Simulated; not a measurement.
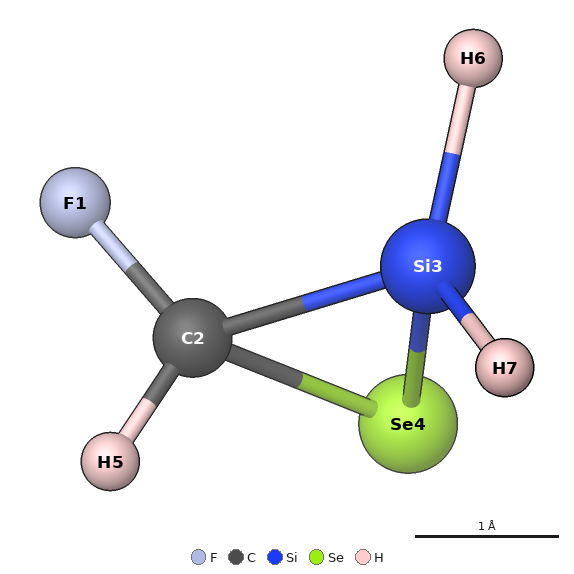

Orthographic view. Distant atoms are faded towards the background colour. Computed geometry: PBE-D4/def2-SVP optimisation. No frequency run is at hand to confirm it as a minimum.

Write a Z-matrix (Å, degrees) in the order of the atom numbers, with these reference atoms: 2 to 1; 3 to 2, 1; 4 to 2, 1, 3; 5 to 2, 1, 3; 6 to 3, 2, 5; 7 to 3, 6, 2.

```
F  
C    1   1.364
Si   2   1.880   1   119.8
Se   2   2.045   1   115.2   3   -80.6
H    2   1.107   1   110.9   3   152.7
H    3   1.497   2   116.3   5  -148.7
H    3   1.500   6   113.5   2  -145.9
```

The run behind this (7 atoms in its input) took 8.5 s of wall time on 2 threads of AMD EPYC 7B13. The host was shared with other jobs. The program was a development build.
